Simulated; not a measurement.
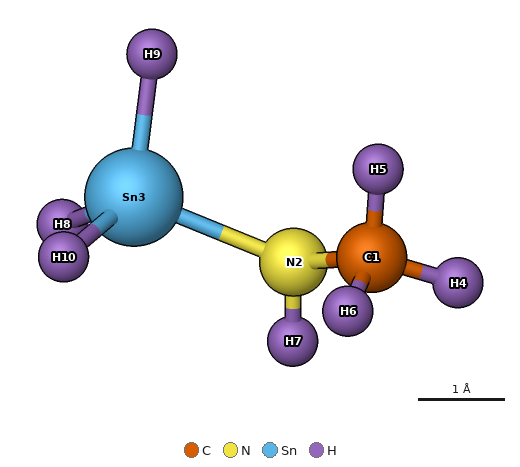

Fig. 1: The input geometry (ball-and-stick view, seen at a tilt; atoms are numbered from 1 in the order of the input). Sticks mark near contacts. Bond lengths as drawn: C–H 1.09 to 1.10 Å, C–N 1.45 Å, H–N 1.01 Å, H–Sn 1.70 to 1.72 Å and N–Sn 2.03 Å.

# Geometry relaxation, with input and output: CH₇NSn

System: CH₇NSn.
Method: PBE/def2-SVP, RKS, core potentials def2-SVP.

The geometry comes from this level: PBE0-D4/def2-TZVP. Figures and captions count atoms from 1; the log counts them from 0 in places.

The program's output
```
The last accepted step is kept in runs//last_step.txt (removed where the run ends without a failure and the disk answers)
Functional definition: PBE
  name "PBE"
  parameter kappa = 0.804
  parameter beta = 0.06672455060314922
  exchange = pbe_x(kappa = kappa, mu = beta*pi^2/3)
  correlation = pbe_c(beta = beta)
1027 factors; their error is unknown
mean field evaluation 1: about -8456.0470 eV, gradient 6.4e1 eV
mean field evaluation 2: about -8372.6278 eV, gradient 1.5e2 eV
mean field evaluation 4: about -8465.3330 eV, gradient 1.2e1 eV
mean field evaluation 8: about -8465.6854 eV, gradient 2.6e-1 eV
mean field evaluation 16: about -8465.6528 eV, gradient 1.5e-4 eV
mean field -8465.65276502 eV, -311.1070008889 hartree, gradient 1.8e-5 eV, S^2 0.000000; 0 other end points of the search recorded, 0 dependent functions left out
the calculation of the forces begins
reference -8465.65280591 eV, -311.1070023917 hartree; 21, 21 occupied and 68, 68 virtual orbitals, 1027 factors
relax step   1: F+E_penalty+E_count = -8465.65276502 eV  Δ(F+E_penalty+E_count) = +0.000e0 eV  max|allowed force component| = 5.848e-1 eV/Å  Δτ_max = 0.0000 Å  (26 SCF iters, accepted)
these checks for a lower state are left out or cut short: starts, cluster_reference, orbital_swaps, neighbouring_geometries, increment
1027 factors; their error is unknown
mean field -8465.69946541 eV, -311.1087170964 hartree, gradient 2.0e-5 eV, S^2 0.000000; 0 other end points of the search recorded, 0 dependent functions left out
the calculation of the forces begins
reference -8465.69950680 eV, -311.1087186178 hartree; 21, 21 occupied and 68, 68 virtual orbitals, 1027 factors
relax step   2: F+E_penalty+E_count = -8465.69946541 eV  Δ(F+E_penalty+E_count) = -4.670e-2 eV  max|allowed force component| = 1.717e-1 eV/Å  Δτ_max = 0.0905 Å  (29 SCF iters, accepted)
these checks for a lower state are left out or cut short: starts, cluster_reference, orbital_swaps, neighbouring_geometries, increment
1027 factors; their error is unknown
mean field evaluation 32: about -8465.7049 eV, gradient 2.0e-5 eV
mean field -8465.70490585 eV, -311.1089170292 hartree, gradient 2.0e-5 eV, S^2 0.000000; 0 other end points of the search recorded, 0 dependent functions left out
the calculation of the forces begins
reference -8465.70494722 eV, -311.1089185494 hartree; 21, 21 occupied and 68, 68 virtual orbitals, 1027 factors
relax step   3: F+E_penalty+E_count = -8465.70490585 eV  Δ(F+E_penalty+E_count) = -5.440e-3 eV  max|allowed force component| = 5.412e-2 eV/Å  Δτ_max = 0.0310 Å  (28 SCF iters, accepted)
these checks for a lower state are left out or cut short: starts, cluster_reference, orbital_swaps, neighbouring_geometries, increment
1027 factors; their error is unknown
mean field -8465.70526663 eV, -311.1089302876 hartree, gradient 2.0e-5 eV, S^2 0.000000; 0 other end points of the search recorded, 0 dependent functions left out
the calculation of the forces begins
reference -8465.70530803 eV, -311.1089318090 hartree; 21, 21 occupied and 68, 68 virtual orbitals, 1027 factors
relax step   4: F+E_penalty+E_count = -8465.70526663 eV  Δ(F+E_penalty+E_count) = -3.608e-4 eV  max|allowed force component| = 1.762e-2 eV/Å  Δτ_max = 0.0131 Å  (28 SCF iters, accepted)
these checks for a lower state are left out or cut short: starts, cluster_reference, orbital_swaps, neighbouring_geometries, increment
1027 factors; their error is unknown
mean field -8465.70535437 eV, -311.1089335121 hartree, gradient 2.0e-5 eV, S^2 0.000000; 0 other end points of the search recorded, 0 dependent functions left out
the calculation of the forces begins
reference -8465.70539577 eV, -311.1089350334 hartree; 21, 21 occupied and 68, 68 virtual orbitals, 1027 factors
relax step   5: F+E_penalty+E_count = -8465.70535437 eV  Δ(F+E_penalty+E_count) = -8.774e-5 eV  max|allowed force component| = 1.124e-2 eV/Å  Δτ_max = 0.0073 Å  (29 SCF iters, accepted)
these checks for a lower state are left out or cut short: starts, cluster_reference, orbital_swaps, neighbouring_geometries, increment
1027 factors; their error is unknown
mean field -8465.70536871 eV, -311.1089340388 hartree, gradient 1.1e-5 eV, S^2 0.000000; 0 other end points of the search recorded, 0 dependent functions left out
the calculation of the forces begins
reference -8465.70541010 eV, -311.1089355599 hartree; 21, 21 occupied and 68, 68 virtual orbitals, 1027 factors
relax step   6: F+E_penalty+E_count = -8465.70536871 eV  Δ(F+E_penalty+E_count) = -1.433e-5 eV  max|allowed force component| = 6.064e-3 eV/Å  Δτ_max = 0.0067 Å  (22 SCF iters, accepted)
these checks for a lower state are left out or cut short: starts, cluster_reference, orbital_swaps, neighbouring_geometries, increment
1027 factors; their error is unknown
mean field -8465.70537144 eV, -311.1089341394 hartree, gradient 1.5e-5 eV, S^2 0.000000; 0 other end points of the search recorded, 0 dependent functions left out
the calculation of the forces begins
reference -8465.70541284 eV, -311.1089356606 hartree; 21, 21 occupied and 68, 68 virtual orbitals, 1027 factors
relax step   7: F+E_penalty+E_count = -8465.70537144 eV  Δ(F+E_penalty+E_count) = -2.737e-6 eV  max|allowed force component| = 4.094e-3 eV/Å  Δτ_max = 0.0014 Å  (20 SCF iters, accepted)
these checks for a lower state are left out or cut short: starts, cluster_reference, orbital_swaps, neighbouring_geometries, increment
1027 factors; their error is unknown
mean field -8465.70537192 eV, -311.1089341567 hartree, gradient 6.3e-5 eV, S^2 0.000000; 0 other end points of the search recorded, 0 dependent functions left out
the calculation of the forces begins
reference -8465.70541331 eV, -311.1089356780 hartree; 21, 21 occupied and 68, 68 virtual orbitals, 1027 factors
relax step   8: F+E_penalty+E_count = -8465.70537192 eV  Δ(F+E_penalty+E_count) = -4.725e-7 eV  max|allowed force component| = 3.657e-4 eV/Å  Δτ_max = 0.0005 Å  (17 SCF iters, accepted)
1027 factors; their error is unknown
mean field evaluation 64: about -8465.7054 eV, gradient 6.3e-5 eV
```

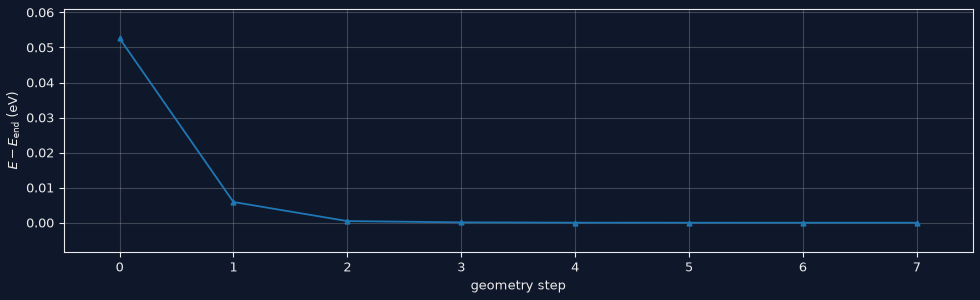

Fig. 2: Progress of the relaxation, step by step (the first geometry is step 0 here and step 1 in the log).

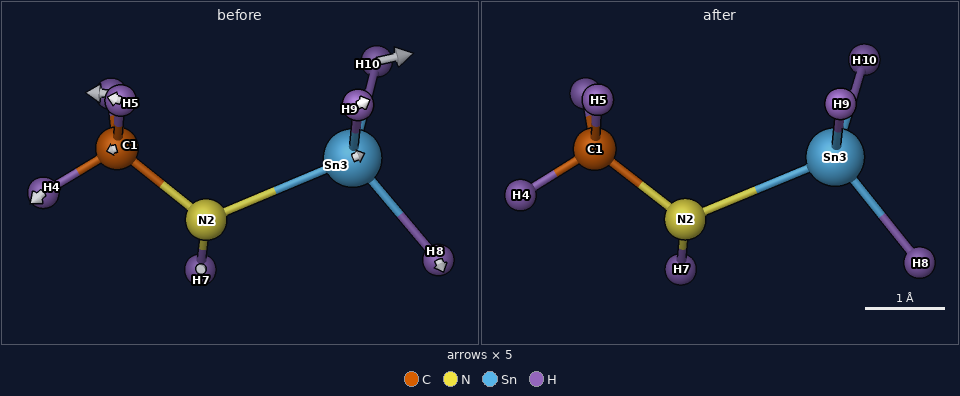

Fig. 3: Before (left) and after (right) the relaxation, at one scale (ball-and-stick view, seen at an oblique angle). The white arrows give the displacements, magnified 5 times. The largest move after the best rigid fit is that of H10, 0.10 Å. Largest moves by element: H 0.10 Å, Sn 0.04 Å, C 0.03 Å, N 0.01 Å. Among the contacts that change: N2–Sn3 2.028 → 2.072 Å, Sn3–H10 1.718 → 1.744 Å, Sn3–H8 1.705 → 1.727 Å, Sn3–H9 1.706 → 1.727 Å. After 7 geometry steps the energy has fallen by 0.053 eV. The largest force component goes from 0.58 to 0.00037 eV/Å. (Atoms are counted from 1 in the order of the input.)

```
mean field -8465.70537192 eV, -311.1089341567 hartree, gradient 6.3e-5 eV, S^2 0.000000; 1 other end points of the search recorded, 0 dependent functions left out
the calculation of the forces begins
reference -8465.70541331 eV, -311.1089356780 hartree; 21, 21 occupied and 68, 68 virtual orbitals, 1027 factors
Total energy: -8465.70541331 eV, -311.1089356780 hartree
Atom 0 at    -0.919638     0.762448    -0.899512 Å, force    -0.000165    -0.000018    -0.000366 eV/Å
Atom 1 at    -0.349056    -0.523850    -0.523128 Å, force     0.000039     0.000116     0.000317 eV/Å
Atom 2 at     0.925409    -0.630681     1.106688 Å, force    -0.000035    -0.000069    -0.000055 eV/Å
Atom 3 at    -1.706719     0.624351    -1.674888 Å, force     0.000224     0.000036     0.000125 eV/Å
Atom 4 at    -1.425789     1.223995    -0.024188 Å, force    -0.000136    -0.000132     0.000169 eV/Å
Atom 5 at    -0.203943     1.526996    -1.297038 Å, force     0.000004    -0.000023    -0.000055 eV/Å
Atom 6 at     0.058635    -0.999165    -1.337460 Å, force     0.000038     0.000060    -0.000050 eV/Å
Atom 7 at     1.446340    -2.275640     1.173650 Å, force    -0.000041    -0.000014    -0.000028 eV/Å
Atom 8 at    -0.041233    -0.198561     2.471595 Å, force     0.000066     0.000095    -0.000098 eV/Å
Atom 9 at     2.299295     0.439008     1.007180 Å, force     0.000006    -0.000051     0.000041 eV/Å
Dipole moment:     0.101740     0.059025    -0.124889 e Å
```

Trajectory as extended XYZ (Å, eV, eV/Å), 8 frames, from step=1 to step=8
```
10
Properties=species:S:1:pos:R:3:forces:R:3 step=1 energy=-8465.65277
C    -0.8984    0.7580   -0.8792    0.2026  -0.4185   0.0968
N    -0.3430   -0.5329   -0.5165   -0.5848   0.1150   0.0386
Sn    0.8973   -0.6294    1.0851    0.2893  -0.0517   0.3272
H    -1.6642    0.6376   -1.6527   -0.4152  -0.0180  -0.4099
H    -1.3968    1.2011   -0.0117   -0.2764   0.2739   0.4209
H    -0.1682    1.4946   -1.2475    0.3316   0.4693  -0.2207
H     0.0373   -1.0040   -1.3262    0.2532  -0.3582  -0.5163
H     1.4517   -2.2390    1.1699    0.0887  -0.2809   0.0207
H    -0.0526   -0.1955    2.4337   -0.1657   0.0644   0.2350
H     2.2202    0.4584    0.9480    0.2767   0.2047   0.0078
10
Properties=species:S:1:pos:R:3:forces:R:3 step=2 energy=-8465.69946
C    -0.9158    0.7677   -0.9017    0.1460  -0.1717   0.0978
N    -0.3477   -0.5209   -0.5266   -0.1411   0.0456   0.1155
Sn    0.9232   -0.6359    1.1015    0.0983   0.0358   0.0944
H    -1.6993    0.6359   -1.6735   -0.1165  -0.0289  -0.1198
H    -1.4156    1.2265   -0.0276   -0.0763   0.0789   0.1180
H    -0.1937    1.5210   -1.2925    0.0807   0.1370  -0.0765
H     0.0217   -1.0147   -1.3423    0.1063  -0.0825  -0.1112
H     1.4719   -2.2815    1.1864   -0.0509   0.1171  -0.0310
H    -0.0529   -0.2124    2.4758    0.0699  -0.0266  -0.1005
H     2.2916    0.4632    1.0034   -0.1164  -0.1046   0.0134
10
Properties=species:S:1:pos:R:3:forces:R:3 step=3 energy=-8465.70491
C    -0.9157    0.7635   -0.8986    0.0268  -0.0513   0.0025
N    -0.3518   -0.5262   -0.5204   -0.0541   0.0438   0.0137
Sn    0.9241   -0.6282    1.1054    0.0259  -0.0203   0.0222
H    -1.6998    0.6285   -1.6765   -0.0119   0.0059  -0.0116
H    -1.4224    1.2269   -0.0247   -0.0002   0.0040   0.0026
H    -0.1927    1.5222   -1.2925   -0.0048   0.0192  -0.0114
H     0.0386   -1.0151   -1.3342    0.0247   0.0022  -0.0136
H     1.4563   -2.2710    1.1618   -0.0043   0.0122   0.0104
H    -0.0455   -0.2028    2.4719    0.0112  -0.0082  -0.0098
H     2.2923    0.4512    1.0108   -0.0132  -0.0075  -0.0049
10
Properties=species:S:1:pos:R:3:forces:R:3 step=4 energy=-8465.70527
C    -0.9179    0.7647   -0.9009    0.0105  -0.0127   0.0106
N    -0.3516   -0.5226   -0.5194   -0.0163  -0.0001  -0.0176
Sn    0.9253   -0.6317    1.1072   -0.0041   0.0075   0.0024
H    -1.7035    0.6266   -1.6780    0.0054   0.0005   0.0061
H    -1.4249    1.2300   -0.0275    0.0062  -0.0036  -0.0108
H    -0.1984    1.5261   -1.2987   -0.0071  -0.0056   0.0024
H     0.0487   -1.0071   -1.3320   -0.0022   0.0113   0.0012
H     1.4540   -2.2737    1.1713    0.0008  -0.0069  -0.0053
H    -0.0400   -0.2093    2.4752   -0.0039   0.0048   0.0090
H     2.2915    0.4459    1.0058    0.0107   0.0047   0.0019
10
Properties=species:S:1:pos:R:3:forces:R:3 step=5 energy=-8465.70535
C    -0.9186    0.7632   -0.9003   -0.0003  -0.0062  -0.0112
N    -0.3520   -0.5239   -0.5203   -0.0040   0.0049  -0.0041
Sn    0.9247   -0.6305    1.1077    0.0031  -0.0025  -0.0022
H    -1.7045    0.6253   -1.6772    0.0053   0.0007   0.0026
H    -1.4261    1.2277   -0.0277   -0.0013   0.0038   0.0097
H    -0.2000    1.5250   -1.2980   -0.0029  -0.0005   0.0011
H     0.0536   -1.0021   -1.3340    0.0021  -0.0023   0.0023
H     1.4499   -2.2743    1.1695   -0.0001   0.0007   0.0006
H    -0.0392   -0.2047    2.4764   -0.0015   0.0014   0.0003
H     2.2954    0.4432    1.0068   -0.0003  -0.0002   0.0008
10
Properties=species:S:1:pos:R:3:forces:R:3 step=6 energy=-8465.70537
C    -0.9194    0.7625   -0.8997   -0.0012   0.0018  -0.0015
N    -0.3496   -0.5239   -0.5227    0.0000  -0.0020   0.0058
Sn    0.9254   -0.6306    1.1067   -0.0025   0.0005   0.0012
H    -1.7067    0.6248   -1.6750    0.0026  -0.0001   0.0022
H    -1.4251    1.2246   -0.0244    0.0001   0.0006  -0.0014
H    -0.2030    1.5264   -1.2974   -0.0017   0.0002   0.0001
H     0.0580   -1.0000   -1.3364    0.0006  -0.0010  -0.0061
H     1.4469   -2.2754    1.1728    0.0008   0.0002  -0.0002
H    -0.0413   -0.1999    2.4721    0.0009   0.0003  -0.0003
H     2.2982    0.4404    1.0069    0.0004  -0.0006   0.0003
10
Properties=species:S:1:pos:R:3:forces:R:3 step=7 energy=-8465.70537
C    -0.9195    0.7624   -0.8995   -0.0003   0.0006  -0.0003
N    -0.3491   -0.5239   -0.5230    0.0005  -0.0013  -0.0041
Sn    0.9253   -0.6307    1.1067    0.0011  -0.0003   0.0005
H    -1.7067    0.6244   -1.6747    0.0003   0.0001   0.0001
H    -1.4254    1.2242   -0.0242   -0.0005   0.0000   0.0006
H    -0.2037    1.5268   -1.2972   -0.0001  -0.0003  -0.0002
H     0.0583   -0.9993   -1.3375   -0.0009   0.0012   0.0033
H     1.4466   -2.2756    1.1736   -0.0001   0.0002  -0.0001
H    -0.0413   -0.1988    2.4716   -0.0003   0.0001   0.0002
H     2.2989    0.4393    1.0072    0.0002  -0.0001   0.0000
10
Properties=species:S:1:pos:R:3:forces:R:3 step=8 energy=-8465.70537
C    -0.9196    0.7624   -0.8995   -0.0002   0.0000  -0.0004
N    -0.3491   -0.5239   -0.5231    0.0000   0.0001   0.0003
Sn    0.9254   -0.6307    1.1067    0.0000  -0.0001  -0.0001
H    -1.7067    0.6244   -1.6749    0.0002   0.0000   0.0001
H    -1.4258    1.2240   -0.0242   -0.0001  -0.0001   0.0002
H    -0.2039    1.5270   -1.2970    0.0000   0.0000  -0.0001
H     0.0586   -0.9992   -1.3375    0.0000   0.0001  -0.0001
H     1.4463   -2.2756    1.1737    0.0000   0.0000   0.0000
H    -0.0412   -0.1986    2.4716    0.0001   0.0001  -0.0001
H     2.2993    0.4390    1.0072    0.0000  -0.0001   0.0000
```

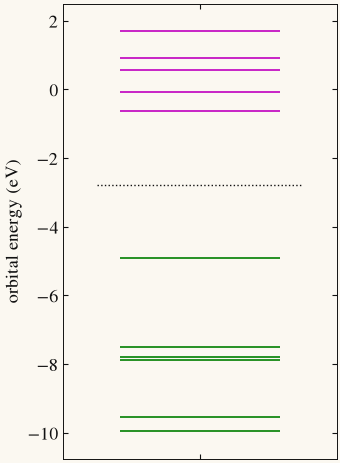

Fig. 4: Orbital energies near the frontier; the dotted line parts filled from empty levels, and levels within 0.02 eV of each other stand side by side. Highest filled −4.92 eV, lowest empty −0.63 eV, 4.29 eV apart.

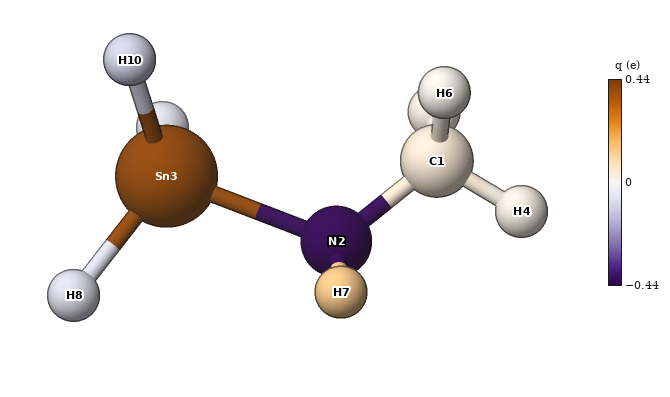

Fig. 5: Mulliken charges, as the colour of each atom (ball-and-stick view, seen at a tilt; atoms are numbered from 1 in the order of the input; Mulliken charges depend strongly on the basis). By element: C +0.04, N −0.42, Sn +0.41 and H −0.09 to +0.13 e.

This output came from the following input.

The input
```yaml
crystal:
  periodic: [false, false, false]
  atoms:
    - symbol: C
      position_ang: [-0.898400, 0.758000, -0.879200]
    - symbol: N
      position_ang: [-0.343000, -0.532900, -0.516500]
    - symbol: Sn
      position_ang: [0.897300, -0.629400, 1.085100]
    - symbol: H
      position_ang: [-1.664200, 0.637600, -1.652700]
    - symbol: H
      position_ang: [-1.396800, 1.201100, -0.011700]
    - symbol: H
      position_ang: [-0.168200, 1.494600, -1.247500]
    - symbol: H
      position_ang: [0.037300, -1.004000, -1.326200]
    - symbol: H
      position_ang: [1.451700, -2.239000, 1.169900]
    - symbol: H
      position_ang: [-0.052600, -0.195500, 2.433700]
    - symbol: H
      position_ang: [2.220200, 0.458400, 0.948000]
basis:
  gaussian:
    orbitals: def2-SVP
hamiltonian:
  xc: {name: PBE}
relax:
  f_tol: 0.002
output: {orbitals: {seedname: orbitals}}
```

Command:
```bash
dft run run.yaml --threads 1 --pin off --max-ram 3480MiB --events-out events.jsonl --progress --plain --runs-dir runs
```

Results in brief

| quantity | value |
| --- | --- |
| outcome | converged |
| total energy | −311.108936 hartree |
| basis functions | 89 |
| largest force | 0.000 eV/Å |
| SCF solution under orbital rotations | stable |
| HOMO | −4.92 eV |
| LUMO | −0.63 eV |
| dipole moment | 0.82 D |
| hardware | 1 thread of Arm Neoverse V2, 112 GiB of memory available, shared host |
| wall time | 23 s |
| peak memory | 0.12 GiB |
